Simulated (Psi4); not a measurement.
**CH3BF3Ge+ (SMILES [CH3][Ge+]([F])[B](F)F): PBE/heavy-aug-cc-pVDZ (density fitting with def2-universal-jkfit, sweep point 3)**

What is the vertical ionisation energy of CH3BF3Ge+ at PBE/heavy-aug-cc-pVDZ (density fitting with def2-universal-jkfit, sweep point 3)? 

Program for the calculation: Psi4 1.11.

## 1. The system as given

CH3BF3Ge+: 9 atoms, total charge +1, spin state singlet. As SMILES, `[CH3][Ge+]([F])[B](F)F`. Geometry: a GFN2-xTB relaxation, a rough one for these elements and not checked as a minimum.

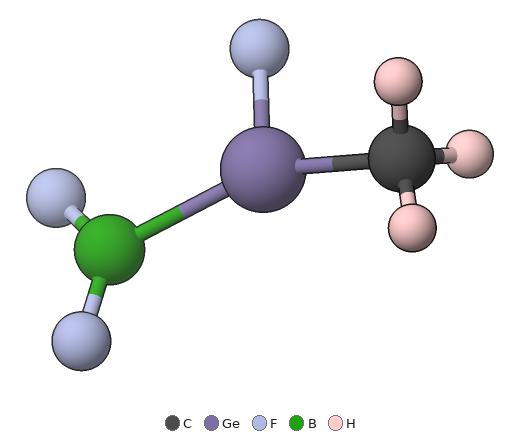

Viewed from a chosen angle; carbon dark grey, germanium purple, fluorine light blue, boron green, hydrogen pink.

## 2. The energy at PBE/heavy-aug-cc-pVDZ (density fitting with def2-universal-jkfit, sweep point 3)

ch3bf3ge.inp

```
memory 1600 MB

molecule {
  1 1
  C     -1.827570    -0.232630    -0.019740
  Ge     0.127990     0.202360    -0.000590
  F      0.165210     1.931220    -0.020140
  B      2.303130    -0.280720     0.029180
  F      3.084040     0.724700     0.087070
  F      2.676590    -1.500590    -0.012720
  H     -2.003290    -1.308940    -0.075000
  H     -2.263930     0.280640    -0.885140
  H     -2.262170     0.183950     0.897070
  units angstrom
  symmetry c1
}

set puream true
set scf_type df
set dft_radial_points 99
set dft_spherical_points 590
set df_basis_scf def2-universal-jkfit

e_tot = energy('pbe/heavy-aug-cc-pVDZ')
print_variables()
```

The run is started by

```
$ psi4 -n 1 ch3bf3ge.inp ch3bf3ge.out
```

ch3bf3ge.out:

```text
[...]
  Running in c1 symmetry.
[...]
  Nuclear repulsion =  431.116058451647575
[...]
  Multiplicity = 1
[...]
  Nalpha       = 36
  Nbeta        = 36
[...]
    Number of basis functions: 166
[...]
   @DF-RKS iter   1: -2439.71725951501276   -2.87157e+00   8.09594e-03 DIIS/ADIIS
[...]
   @DF-RKS iter  10: -2440.44967564439048   -1.57293e-07   6.06347e-07 DIIS
[...]
    Orbital Energies [Eh]
    ---------------------
    Doubly Occupied:
       1A   -397.393665     2A    -49.498621     3A    -44.116028
       4A    -44.112782     5A    -44.111235     6A    -24.523779
       7A    -24.523369     8A    -24.481544     9A    -10.127783
      10A     -6.865735    11A     -6.283958    12A     -4.506326
      13A     -4.497439    14A     -4.490931    15A     -1.411896
      16A     -1.402720    17A     -1.397922    18A     -1.396690
      19A     -1.391766    20A     -1.372052    21A     -1.349808
      22A     -1.262994    23A     -0.855294    24A     -0.742458
      25A     -0.713199    26A     -0.701624    27A     -0.658636
      28A     -0.650774    29A     -0.600296    30A     -0.587687
      31A     -0.585091    32A     -0.583826    33A     -0.570558
      34A     -0.562377    35A     -0.554926    36A     -0.494124
[...]
  @DF-RKS Final Energy: -2440.44967564439048
   => Energetics <=
    Nuclear Repulsion Energy =            431.1160584516475751
    One-Electron Energy =               -4239.8772107381637397
    Two-Electron Energy =                1488.3130661062737090
    DFT Exchange-Correlation Energy =    -120.0015894641478411
    Empirical Dispersion Energy =           0.0000000000000000
    VV10 Nonlocal Energy =                  0.0000000000000000
    Total Energy =                      -2440.4496756443904815
[...]
 Multipole Moments:
 ------------------------------------------------------------------------------------
     Multipole            Electronic (a.u.)      Nuclear  (a.u.)        Total (a.u.)
 ------------------------------------------------------------------------------------
 L = 1.  Multiply by 2.5417464519 to convert [e a0] to [Debye]
 Dipole X            :          5.9432269           -7.2708893           -1.3276623
 Dipole Y            :          0.5091967           -1.5216615           -1.0124647
 Dipole Z            :          0.0656646           -0.0661785           -0.0005139
 Magnitude           :                                                    1.6696624
[...]
```

It took 68 s on 1 thread of Intel Xeon Platinum 8259CL at 2.50GHz (Skylake/Cascade Lake), shared host; peak memory 1.4 GiB.

## 3. Doublet [CH3BF3Ge]2+

job.in

```
memory 1600 MB

molecule mol {
  2 2
  C     -1.827570    -0.232630    -0.019740
  Ge     0.127990     0.202360    -0.000590
  F      0.165210     1.931220    -0.020140
  B      2.303130    -0.280720     0.029180
  F      3.084040     0.724700     0.087070
  F      2.676590    -1.500590    -0.012720
  H     -2.003290    -1.308940    -0.075000
  H     -2.263930     0.280640    -0.885140
  H     -2.262170     0.183950     0.897070
  symmetry c1
}

set globals {
  basis                heavy-aug-cc-pVDZ
  reference            uks
  puream               true
  scf_type             df
  dft_radial_points    99
  dft_spherical_points 590
  maxiter              100
  df_basis_scf         def2-universal-jkfit
}

result, w = energy('pbe', return_wfn=True)
```

The run is started by

```
$ psi4 -n 1 job.in job.out
```

job.out:

```text
[...]
  Running in c1 symmetry.
[...]
  Nuclear repulsion =  431.116058451647575
[...]
  Multiplicity = 2
[...]
  Nalpha       = 36
  Nbeta        = 35
[...]
    Number of basis functions: 166
[...]
   @DF-UKS iter   1: -2438.95918679247825   -2.11349e+00   8.79325e-03 DIIS/ADIIS
[...]
   @DF-UKS iter  13: -2439.84149145287392   -3.34385e-08   4.41224e-07 DIIS
[...]
   @S^2 Observed:                7.527538253E-01
[...]
    Orbital Energies [Eh]
    ---------------------
    Alpha Occupied:
       1A   -397.659196     2A    -49.762728     3A    -44.379743
       4A    -44.376813     5A    -44.376507     6A    -24.752710
       7A    -24.751477     8A    -24.740686     9A    -10.374071
      10A     -7.107379    11A     -6.547982    12A     -4.768078
      13A     -4.759884    14A     -4.758884    15A     -1.671752
      16A     -1.663710    17A     -1.663402    18A     -1.662732
      19A     -1.657527    20A     -1.592519    21A     -1.571131
      22A     -1.513718    23A     -1.095183    24A     -0.979122
      25A     -0.939095    26A     -0.919842    27A     -0.882525
      28A     -0.872065    29A     -0.825491    30A     -0.817936
      31A     -0.813748    32A     -0.811999    33A     -0.801065
      34A     -0.794048    35A     -0.789739    36A     -0.750385
[...]
  @DF-UKS Final Energy: -2439.84149145287392
   => Energetics <=
    Nuclear Repulsion Energy =            431.1160584516475751
    One-Electron Energy =               -4222.1833809672916686
    Two-Electron Energy =                1470.8401116414293028
    DFT Exchange-Correlation Energy =    -119.6142805786589207
    Empirical Dispersion Energy =           0.0000000000000000
    VV10 Nonlocal Energy =                  0.0000000000000000
    Total Energy =                      -2439.8414914528739246
[...]
 Multipole Moments:
 ------------------------------------------------------------------------------------
     Multipole            Electronic (a.u.)      Nuclear  (a.u.)        Total (a.u.)
 ------------------------------------------------------------------------------------
 L = 1.  Multiply by 2.5417464519 to convert [e a0] to [Debye]
 Dipole X            :          5.1110721           -7.2708893           -2.1598172
 Dipole Y            :          0.3453366           -1.5216615           -1.1763249
 Dipole Z            :          0.0578698           -0.0661785           -0.0083087
 Magnitude           :                                                    2.4593941
[...]
```

It took 2.1 min on 1 thread of Intel Xeon Platinum 8259CL at 2.50GHz (Skylake/Cascade Lake), shared host; peak memory 1.4 GiB.

## 4. Summary of results

At PBE/heavy-aug-cc-pVDZ (density fitting with def2-universal-jkfit, sweep point 3):

```
                                                quantity           value
                         singlet CH3BF3Ge+: total energy  -2440.44968 Eh
                          singlet CH3BF3Ge+: HOMO energy       -13.45 eV
                          singlet CH3BF3Ge+: LUMO energy        -9.89 eV
                        singlet CH3BF3Ge+: HOMO–LUMO gap         3.56 eV
                      doublet [CH3BF3Ge]2+: total energy  -2439.84149 Eh
doublet [CH3BF3Ge]2+: HOMO energy (highest over α and β)       -20.42 eV
 doublet [CH3BF3Ge]2+: LUMO energy (lowest over α and β)       -19.64 eV
                              doublet [CH3BF3Ge]2+: ⟨S²⟩           0.753
    vertical ionisation energy (to the doublet dication)       16.550 eV
```

What this shows: Removing an electron at fixed nuclei costs 16.55 eV (382 kcal/mol). −ε(HOMO) before ionisation, 13.45 eV, is 3.10 eV below this ionisation energy.
